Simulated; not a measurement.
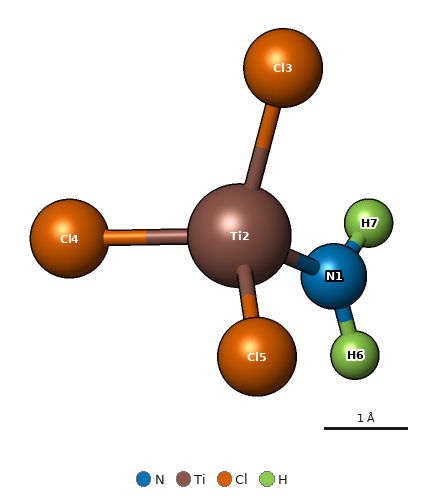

*The input geometry (ball-and-stick view, seen at a tilt; atoms are numbered from 1 in the order of the input). Sticks mark near contacts.*

Run report: TiNH₂Cl₃, geometry relaxation

TiNH₂Cl₃, SMILES [NH2][Ti]([Cl])([Cl])[Cl], computed with HF/3-21G, RHF.

The geometry comes from this level: PBE0-D4/def2-TZVP. Figures and captions count atoms from 1; the log counts them from 0 in places.

What the program printed:
```
The last accepted step is kept in runs//last_step.txt (removed where the run ends without a failure and the disk answers)
Functional definition: HF
  name "HF"
  exchange = exact_x
  correlation = 0
975 factors; integrals over basis functions are off by at most 2.8e-4 eV
mean field evaluation 1: about -61808.2695 eV, gradient 5.2e1 eV
mean field evaluation 2: about -61808.2710 eV, gradient 5.2e1 eV
mean field evaluation 4: about -61817.2294 eV, gradient 9.1e0 eV
mean field evaluation 8: about -61817.4332 eV, gradient 2.6e-1 eV
mean field -61817.43425768 eV, -2271.7488076078 hartree, gradient 1.5e-5 eV, S^2 0.000000; 0 other end points of the search recorded, 0 dependent functions left out
the calculation of the forces begins
reference -61817.43425768 eV, -2271.7488076078 hartree; 41, 41 occupied and 40, 40 virtual orbitals, 975 factors
relax step   1: F+E_penalty+E_count = -61817.43425768 eV  Δ(F+E_penalty+E_count) = +0.000e0 eV  max|allowed force component| = 1.215e0 eV/Å  Δτ_max = 0.0000 Å  (34 SCF iters, accepted)
these checks for a lower state are left out or cut short: starts, cluster_reference, orbital_swaps, neighbouring_geometries, increment
975 factors; integrals over basis functions are off by at most 2.8e-4 eV
mean field evaluation 16: about -61817.4995 eV, gradient 3.1e-4 eV
mean field -61817.49948141 eV, -2271.7512045358 hartree, gradient 1.6e-5 eV, S^2 0.000000; 0 other end points of the search recorded, 0 dependent functions left out
the calculation of the forces begins
reference -61817.49948141 eV, -2271.7512045358 hartree; 41, 41 occupied and 40, 40 virtual orbitals, 975 factors
relax step   2: F+E_penalty+E_count = -61817.49948141 eV  Δ(F+E_penalty+E_count) = -6.522e-2 eV  max|allowed force component| = 3.720e-1 eV/Å  Δτ_max = 0.0526 Å  (33 SCF iters, accepted)
these checks for a lower state are left out or cut short: starts, cluster_reference, orbital_swaps, neighbouring_geometries, increment
975 factors; integrals over basis functions are off by at most 2.8e-4 eV
mean field -61817.45132507 eV, -2271.7494348228 hartree, gradient 2.7e-5 eV, S^2 0.000000; 0 other end points of the search recorded, 0 dependent functions left out
the calculation of the forces begins
reference -61817.45132507 eV, -2271.7494348228 hartree; 41, 41 occupied and 40, 40 virtual orbitals, 975 factors
relax step   3: F+E_penalty+E_count = -61817.45132507 eV  Δ(F+E_penalty+E_count) = +4.816e-2 eV  max|allowed force component| = 1.188e0 eV/Å  Δτ_max = 0.1036 Å  (37 SCF iters, rejected (line search))
these checks for a lower state are left out or cut short: starts, cluster_reference, orbital_swaps, neighbouring_geometries, increment
975 factors; integrals over basis functions are off by at most 2.8e-4 eV
mean field evaluation 32: about -61817.5032 eV, gradient 1.4e-4 eV
mean field -61817.50316087 eV, -2271.7513397533 hartree, gradient 1.3e-5 eV, S^2 0.000000; 0 other end points of the search recorded, 0 dependent functions left out
the calculation of the forces begins
reference -61817.50316087 eV, -2271.7513397533 hartree; 41, 41 occupied and 40, 40 virtual orbitals, 975 factors
relax step   4: F+E_penalty+E_count = -61817.50316087 eV  Δ(F+E_penalty+E_count) = -3.679e-3 eV  max|allowed force component| = 1.075e-1 eV/Å  Δτ_max = 0.0455 Å  (33 SCF iters, accepted)
these checks for a lower state are left out or cut short: starts, cluster_reference, orbital_swaps, neighbouring_geometries, increment
975 factors; integrals over basis functions are off by at most 2.8e-4 eV
mean field -61817.50658279 eV, -2271.7514655066 hartree, gradient 2.6e-5 eV, S^2 0.000000; 0 other end points of the search recorded, 0 dependent functions left out
the calculation of the forces begins
reference -61817.50658279 eV, -2271.7514655066 hartree; 41, 41 occupied and 40, 40 virtual orbitals, 975 factors
relax step   5: F+E_penalty+E_count = -61817.50658279 eV  Δ(F+E_penalty+E_count) = -3.422e-3 eV  max|allowed force component| = 2.753e-2 eV/Å  Δτ_max = 0.0270 Å  (30 SCF iters, accepted)
these checks for a lower state are left out or cut short: starts, cluster_reference, orbital_swaps, neighbouring_geometries, increment
975 factors; integrals over basis functions are off by at most 2.8e-4 eV
mean field -61817.50671576 eV, -2271.7514703931 hartree, gradient 2.7e-5 eV, S^2 0.000000; 0 other end points of the search recorded, 0 dependent functions left out
the calculation of the forces begins
reference -61817.50671576 eV, -2271.7514703931 hartree; 41, 41 occupied and 40, 40 virtual orbitals, 975 factors
relax step   6: F+E_penalty+E_count = -61817.50671576 eV  Δ(F+E_penalty+E_count) = -1.330e-4 eV  max|allowed force component| = 5.241e-3 eV/Å  Δτ_max = 0.0093 Å  (31 SCF iters, accepted)
these checks for a lower state are left out or cut short: starts, cluster_reference, orbital_swaps, neighbouring_geometries, increment
975 factors; integrals over basis functions are off by at most 2.8e-4 eV
mean field -61817.50672182 eV, -2271.7514706159 hartree, gradient 2.7e-5 eV, S^2 0.000000; 0 other end points of the search recorded, 0 dependent functions left out
the calculation of the forces begins
reference -61817.50672182 eV, -2271.7514706159 hartree; 41, 41 occupied and 40, 40 virtual orbitals, 975 factors
relax step   7: F+E_penalty+E_count = -61817.50672182 eV  Δ(F+E_penalty+E_count) = -6.063e-6 eV  max|allowed force component| = 2.512e-3 eV/Å  Δτ_max = 0.0011 Å  (33 SCF iters, accepted)
these checks for a lower state are left out or cut short: starts, cluster_reference, orbital_swaps, neighbouring_geometries, increment
975 factors; integrals over basis functions are off by at most 2.8e-4 eV
mean field -61817.50672198 eV, -2271.7514706217 hartree, gradient 1.8e-5 eV, S^2 0.000000; 0 other end points of the search recorded, 0 dependent functions left out
the calculation of the forces begins
reference -61817.50672198 eV, -2271.7514706217 hartree; 41, 41 occupied and 40, 40 virtual orbitals, 975 factors
relax step   8: F+E_penalty+E_count = -61817.50672198 eV  Δ(F+E_penalty+E_count) = -1.590e-7 eV  max|allowed force component| = 8.086e-4 eV/Å  Δτ_max = 0.0004 Å  (21 SCF iters, accepted)
975 factors; integrals over basis functions are off by at most 2.8e-4 eV
mean field evaluation 64: about -61784.1529 eV, gradient 1.3e2 eV
```

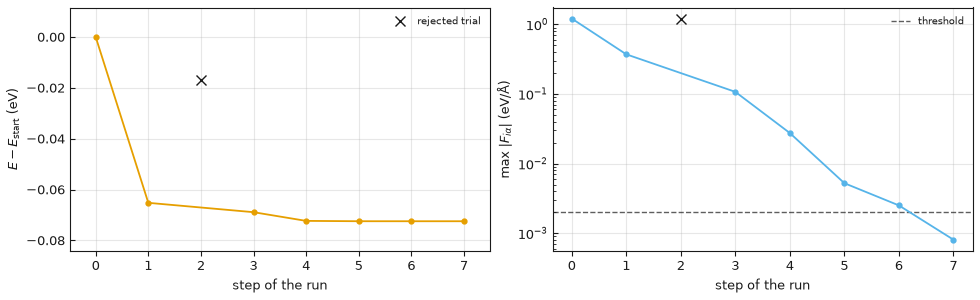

*Progress of the relaxation, step by step (the first geometry is step 0 here and step 1 in the log).*

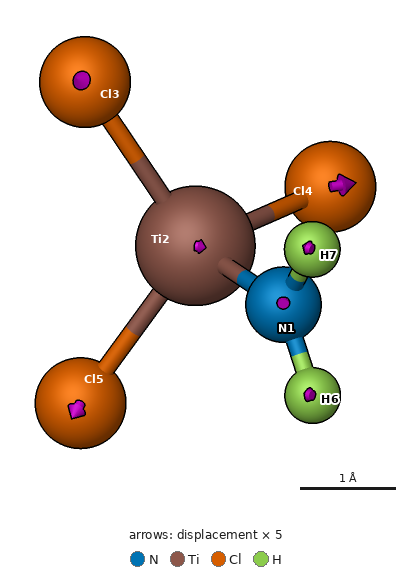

*The starting structure with the displacements as pink arrows, magnified 5 times (ball-and-stick view, seen at a tilt). The two geometries are laid on each other by the best rigid fit.*

The largest move after the best rigid fit is that of Cl4, 0.061 Å. By element the largest moves are Cl 0.061 Å, H 0.027 Å, Ti 0.026 Å, N 0.023 Å. Among the contacts that change: Ti2–Cl4 2.192 → 2.238 Å, Ti2–Cl3 2.181 → 2.224 Å, N1–Ti2 1.838 → 1.797 Å. The energy falls by 0.072 eV in 7 geometry steps. The largest force component goes from 1.2 to 0.00081 eV/Å. The line search rejected the trial step at point 2 (counted from 0) and went back. (Atoms are counted from 1 in the order of the input.)

```
mean field -61817.50672198 eV, -2271.7514706217 hartree, gradient 1.8e-5 eV, S^2 0.000000; 1 other end points of the search recorded, 0 dependent functions left out
the calculation of the forces begins
reference -61817.50672198 eV, -2271.7514706217 hartree; 41, 41 occupied and 40, 40 virtual orbitals, 975 factors
Total energy: -61817.50672198 eV, -2271.7514706217 hartree
Atom 0 at    -0.672901     0.465529     0.794979 Å, force    -0.000166     0.000809    -0.000407 eV/Å
Atom 1 at     0.390831    -0.272599    -0.451225 Å, force     0.000197    -0.000502     0.000436 eV/Å
Atom 2 at     1.940616    -1.434552     0.641371 Å, force    -0.000352     0.000247    -0.000138 eV/Å
Atom 3 at    -0.822986    -1.622296    -1.760652 Å, force    -0.000002    -0.000031    -0.000021 eV/Å
Atom 4 at     1.242883     1.402665    -1.641091 Å, force     0.000208     0.000228    -0.000332 eV/Å
Atom 5 at    -1.179243     1.330690     0.663954 Å, force     0.000103    -0.000374     0.000257 eV/Å
Atom 6 at    -0.838100     0.062363     1.707164 Å, force     0.000012    -0.000378     0.000205 eV/Å
Dipole moment:    -0.604311     0.445223     0.741316 e Å
```

Trajectory as extended XYZ (Å, eV, eV/Å), 8 frames, from step=1 to step=8:
```
7
Properties=species:S:1:pos:R:3:forces:R:3 step=1 energy=-61817.43426
N    -0.6764    0.4796    0.8131    0.5079  -0.3953  -0.6409
Ti    0.4160   -0.2733   -0.4591   -1.1052   0.7099   1.2145
Cl    1.9225   -1.4421    0.5997    0.5318  -0.3486   0.3442
Cl   -0.7714   -1.5947   -1.7428   -0.4027  -0.4511  -0.4349
Cl    1.2323    1.3587   -1.6545    0.3155   0.5376  -0.3674
H    -1.2002    1.3347    0.6792    0.0829  -0.0502  -0.0380
H    -0.8617    0.0689    1.7189    0.0698  -0.0022  -0.0775
7
Properties=species:S:1:pos:R:3:forces:R:3 step=2 energy=-61817.49948
N    -0.6997    0.4574    0.7936    0.3720   0.0295  -0.0868
Ti    0.3902   -0.2733   -0.4522   -0.3172   0.1013   0.2294
Cl    1.9457   -1.4348    0.6264    0.0188  -0.0051   0.0376
Cl   -0.8088   -1.6238   -1.7657   -0.0180  -0.0382  -0.0430
Cl    1.2507    1.3903   -1.6464    0.0070   0.0426  -0.0005
H    -1.1779    1.3419    0.6793   -0.0271  -0.0810  -0.0557
H    -0.8391    0.0740    1.7196   -0.0355  -0.0491  -0.0810
7
Properties=species:S:1:pos:R:3:forces:R:3 step=3 energy=-61817.45133 accepted=F
N    -0.6137    0.5060    0.8248   -1.1881  -0.1884   0.1529
Ti    0.3792   -0.2745   -0.4505    0.6161   0.0961  -0.0776
Cl    1.9539   -1.4340    0.6354   -0.1755   0.0702  -0.1213
Cl   -0.8351   -1.6343   -1.7703    0.0124   0.1341   0.1624
Cl    1.2569    1.4012   -1.6454   -0.1142  -0.1789   0.0754
H    -1.2102    1.3202    0.6580    0.4923  -0.2166   0.1091
H    -0.8699    0.0472    1.7024    0.3571   0.2834  -0.3009
7
Properties=species:S:1:pos:R:3:forces:R:3 step=4 energy=-61817.50316
N    -0.6647    0.4651    0.7920   -0.0036  -0.0610  -0.0715
Ti    0.3847   -0.2804   -0.4592   -0.0085   0.0056   0.0062
Cl    1.9203   -1.4274    0.6634    0.0536  -0.0402  -0.0081
Cl   -0.8244   -1.6340   -1.7742    0.0081   0.0200   0.0234
Cl    1.2207    1.4159   -1.6259    0.0384   0.0132  -0.0493
H    -1.1583    1.3369    0.6545   -0.0260  -0.0381   0.1075
H    -0.8172    0.0557    1.7040   -0.0620   0.1005  -0.0082
7
Properties=species:S:1:pos:R:3:forces:R:3 step=5 energy=-61817.50658
N    -0.6737    0.4652    0.7947   -0.0205   0.0219   0.0262
Ti    0.3872   -0.2740   -0.4526    0.0275  -0.0016  -0.0107
Cl    1.9359   -1.4343    0.6432    0.0026   0.0004  -0.0017
Cl   -0.8179   -1.6263   -1.7670   -0.0117   0.0004   0.0030
Cl    1.2396    1.4029   -1.6402    0.0013  -0.0018   0.0004
H    -1.1764    1.3334    0.6671    0.0035  -0.0169  -0.0051
H    -0.8334    0.0649    1.7094   -0.0027  -0.0023  -0.0122
7
Properties=species:S:1:pos:R:3:forces:R:3 step=6 energy=-61817.50672
N    -0.6730    0.4653    0.7946    0.0024  -0.0015  -0.0019
Ti    0.3904   -0.2731   -0.4518    0.0026   0.0047   0.0052
Cl    1.9409   -1.4336    0.6417   -0.0030  -0.0005  -0.0022
Cl   -0.8240   -1.6226   -1.7609    0.0013  -0.0003  -0.0006
Cl    1.2435    1.4028   -1.6402   -0.0019  -0.0024  -0.0009
H    -1.1792    1.3305    0.6640   -0.0013   0.0026  -0.0020
H    -0.8375    0.0625    1.7070    0.0000  -0.0027   0.0024
7
Properties=species:S:1:pos:R:3:forces:R:3 step=7 energy=-61817.50672
N    -0.6730    0.4656    0.7949    0.0005  -0.0014   0.0025
Ti    0.3907   -0.2725   -0.4514    0.0002   0.0005  -0.0001
Cl    1.9404   -1.4343    0.6416    0.0001  -0.0004   0.0000
Cl   -0.8230   -1.6223   -1.7607    0.0000  -0.0001  -0.0001
Cl    1.2432    1.4026   -1.6412   -0.0002  -0.0001  -0.0001
H    -1.1794    1.3307    0.6643   -0.0006   0.0010  -0.0007
H    -0.8378    0.0622    1.7071    0.0000   0.0006  -0.0015
7
Properties=species:S:1:pos:R:3:forces:R:3 step=8 energy=-61817.50672
N    -0.6729    0.4655    0.7950   -0.0002   0.0008  -0.0004
Ti    0.3908   -0.2726   -0.4512    0.0002  -0.0005   0.0004
Cl    1.9406   -1.4346    0.6414   -0.0004   0.0002  -0.0001
Cl   -0.8230   -1.6223   -1.7607    0.0000   0.0000   0.0000
Cl    1.2429    1.4027   -1.6411    0.0002   0.0002  -0.0003
H    -1.1792    1.3307    0.6640    0.0001  -0.0004   0.0003
H    -0.8381    0.0624    1.7072    0.0000  -0.0004   0.0002
```

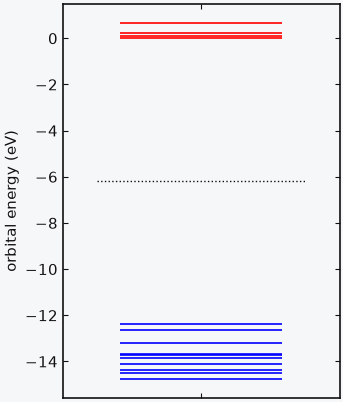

*Orbital energies near the frontier; the dotted line parts filled from empty levels, and levels within 0.02 eV of each other stand side by side.*

Highest filled −12.40 eV, lowest empty 0.01 eV, 12.41 eV apart.

This output came from the following input.

Input file:
```yaml
crystal:
  periodic: [false, false, false]
  atoms:
    - {symbol: "N", position_ang: [-0.676400, 0.479600, 0.813100]}
    - {symbol: Ti, position_ang: [0.416000, -0.273300, -0.459100]}
    - {symbol: Cl, position_ang: [1.922500, -1.442100, 0.599700]}
    - {symbol: Cl, position_ang: [-0.771400, -1.594700, -1.742800]}
    - {symbol: Cl, position_ang: [1.232300, 1.358700, -1.654500]}
    - {symbol: H, position_ang: [-1.200200, 1.334700, 0.679200]}
    - {symbol: H, position_ang: [-0.861700, 0.068900, 1.718900]}
basis:
  gaussian: {orbitals: 3-21G.json}
hamiltonian: {xc: hf}
relax: {f_tol: 0.002}
output: {orbitals: {seedname: orbitals}}
```

Run as:
```bash
dft run input.yaml --threads 1 --pin off --max-ram 3480MiB --events-out events.jsonl --progress --plain --runs-dir runs
```

Key numbers:

| quantity | value |
| --- | --- |
| outcome | converged |
| total energy | −2271.751471 hartree |
| basis functions | 81 |
| largest force | 0.001 eV/Å |
| SCF solution under orbital rotations | stable |
| HOMO | −12.40 eV |
| LUMO | 0.01 eV |
| dipole moment | 5.07 D |
| hardware | 1 thread of Arm Neoverse V1, 112 GiB of memory available, shared host |
| wall time | 26 s |
| peak memory | 0.19 GiB |
